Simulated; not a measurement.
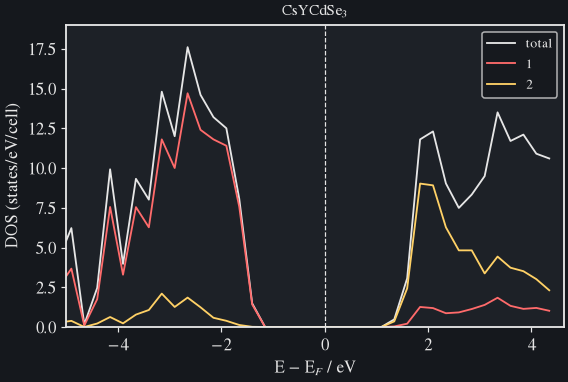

Density of states. Energies are counted from the Fermi level. The partial curves are projected on Löwdin-orthogonalised atomic shells.

System: CsYCdSe$_{3}$, space group Cmcm, 12 atoms in the cell.

Level of theory: DFT with r2SCAN, PAW plane waves, no spin polarisation, 6×3×3 k mesh, 500 eV cutoff, Fermi-Dirac smearing of 0.1 eV.

Question: Assign each number in the legend. The candidates: Se 4p, Y 4d.

Answer: 1 is Se 4p; 2 is Y 4d.

Question: Metal or insulator, going by the density of states?

Answer: There is a gap; over the k points computed it is 2.66 eV.

The structure was built from a prototype or by substitution, so it need not be a known phase. The atoms aren't at rest in this cell (largest force 0.9 eV/Å), so the relaxed material can differ.

Cost: the run behind this (12 atoms in its input) took 4 min of wall time on one thread (processor not recorded). The program was a development build.
